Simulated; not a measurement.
## Wurtzite SiC, size series (36 atoms): a reference run and its variants

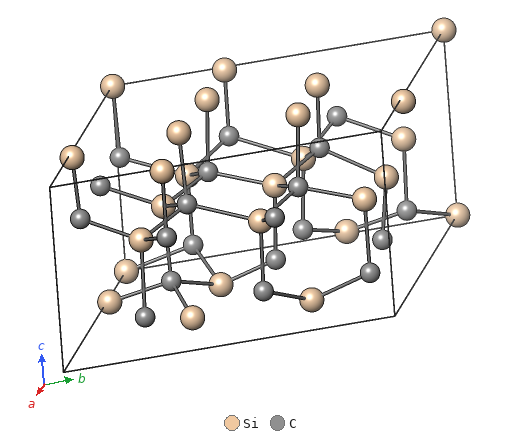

The cell (silicon light orange, carbon grey). Bonds to atoms that aren't drawn are left out. Some periodic images of atoms are drawn too.

The cell holds 36 atoms: 18 Si and 18 C. Its edges and angles: a = 9.228 Å, b = 9.228 Å, c = 5.048 Å, α = 90.0°, β = 90.0°, γ = 120.0°. It derives from SiC (wurtzite), repeated 3×3×1. Wurtzite SiC (a = 3.076 Å, c = 5.048 Å), 3 x 3 x 1 conventional cells; every coordinate displaced by a Gaussian of 0.08 Å.

Geometry: as built.

Reference run: Kohn-Sham DFT, PBE, PAW (set soft_2), plane waves, cutoff 420 eV, k-mesh 1×1×2, fixed occupations.

* r.m.s. force component: 2.751 eV/Å
* pressure: 11.79 GPa
* gap (highest filled to lowest empty level): 1.174 eV
* SCF cycles: 8
* time: 1.2 s on 4 threads of AMD EPYC 9R45, shared host

**Question.** The same geometry is run again with each of these changes. How far do the results move, and how long does each run take?
- k-mesh 2×2×3
- Γ point alone
- accuracy high
- functional PBEsol
- cutoff 350 eV
- functional HSE06
- basis.xc_grid = 3

Differences are against the plane-wave reference (Kohn-Sham DFT, PBE, PAW (set soft_2), plane waves), whose r.m.s. force component is 2.75 eV/Å. Energies are set beside the reference only for runs with its functional, potentials and electron count. The program adds a Pulay correction for the finite basis to its stress, so pressure follows the cutoff otherwise than in a code without one. Times are for 4 threads of AMD EPYC 9R45, shared host. The reference's time includes ELF and grids, which some other runs skip.

```csv
run,"Δ force, r.m.s. (meV/Å)",share of r.m.s. force (%),Δ energy (meV/atom),Δ pressure (GPa),Δ gap (eV),cycles,time,host memory (GiB)
reference,-,-,-,-,-,8,1.2 s,0.79
k-mesh 2×2×3,145,5.28,-123,-0.778,0.0563,7,3.6 s,1.1
Γ point alone,285,10.4,-103,-0.299,0.0153,8,0.67 s,0.50
accuracy high,0.011,4.0e-4,0,-1.0e-4,0,10,1.2 s,0.82
functional PBEsol,22.0,0.798,-,-3.46,-0.114,7,1 s,0.80
cutoff 350 eV,7.19,0.262,17.7,1.0e-4,-5.0e-4,8,0.84 s,0.69
functional HSE06,131,4.75,-,-4.67,0.856,18,14 s,1.3
basis.xc_grid = 3,0.002,1.0e-4,-0.0027,0,0,8,1.3 s,0.90
```

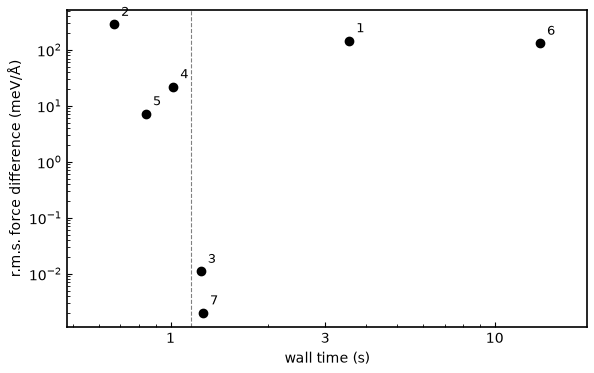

Force difference from the reference against wall time; the dashed line marks the reference's time. Points: 1 k-mesh 2×2×3; 2 Γ point alone; 3 accuracy high; 4 functional PBEsol; 5 cutoff 350 eV; 6 functional HSE06; 7 basis.xc_grid = 3.

Among the changes of functional, dispersion, potentials or spin set against this reference, functional HSE06 moves the forces most, by 131 meV/Å r.m.s. (4.7 %). Among numerical settings the force difference runs from 0.002 meV/Å (basis.xc_grid = 3) to 285 meV/Å (Γ point alone). The tighter setting k-mesh 2×2×3 moves forces by 5.3 %, so the reference isn't converged in that respect. The gap changes by +0.86 eV with HSE06. The cell is under 6 Å thick along one periodic direction, so every atom has periodic images of itself close by, which move with it and show among its neighbours and in g(r).

[Logs are printed without paths, hosts, clocks, repeated set-up lines and the standing remarks that a program may print on its own settings, such as how far it seeks lower states.]

[Hosts, paths, dates, database ids (printed as entryN), source tags and the programs' standing remarks are cut or masked in the printed files.]
